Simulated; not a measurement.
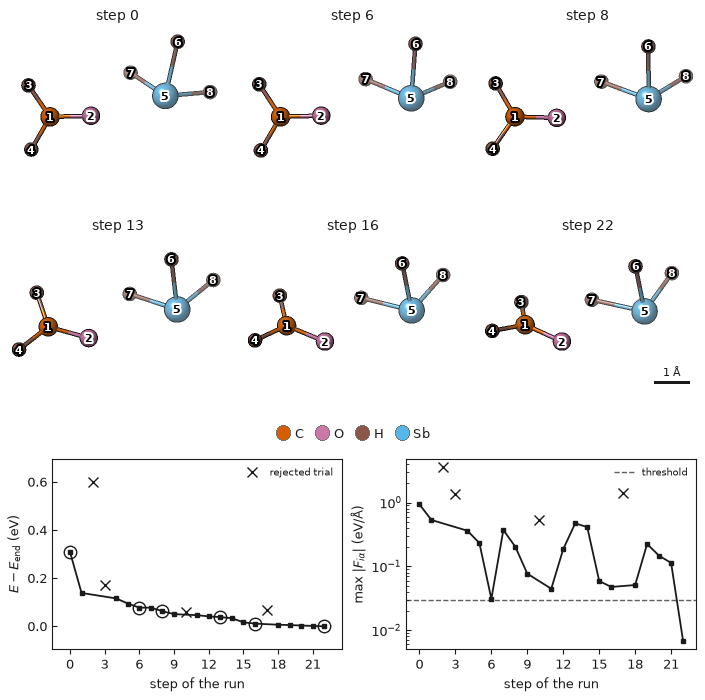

Frames of a relaxation of CH₅OSb (coarse preliminary run), marked on the history of the run. The picture is a ball-and-stick view, seen at a tilt.

Method: RKS PBE-D4/def2-SVP. Settings: force threshold 0.03 eV/Å; at most 250 steps.

**Describe the path.**

H3 moves most after the best rigid fit: 1.20 Å. By element the largest moves are H 1.20 Å, O 0.46 Å, Sb 0.35 Å, C 0.18 Å. Near-neighbour distances that change, for instance: O2–Sb5 2.792 → 3.152 Å, Sb5–H6 1.683 → 1.733 Å, Sb5–H8 1.698 → 1.745 Å, Sb5–H7 1.693 → 1.738 Å. Among the angles between lasting bonds that change: H6–Sb5–H7 88.4° → 90.7°. The energy falls by 0.309 eV in 18 accepted moves (22 points after the start). Largest force component: 0.93 eV/Å at the start, 0.0068 eV/Å at the end. The line search rejected the trial steps at points 2, 3, 10, 17 of the run. From step 0 to 6: H8 moves most (0.43 Å), energy −0.232 eV. From step 6 to 8: H4 moves most (0.25 Å), energy −0.015 eV. From step 8 to 13: H3 moves most (0.44 Å), energy −0.025 eV. From step 13 to 16: H3 moves most (0.35 Å), energy −0.027 eV. From step 16 to 22: H3 moves most (0.36 Å), energy −0.011 eV.

Limits of the set-up: the start holds two separate molecules, 2.8 Å apart at their closest, whose relative position is a soft coordinate.

The run behind this (8 atoms in its input) took 13 s of wall time on 4 threads of Arm Neoverse V2. Launch command: `dft run in.yaml --threads 4 --pin off --events-out ev --progress --plain --max-ram 9574MiB`. The host was shared, and the program was a development build.
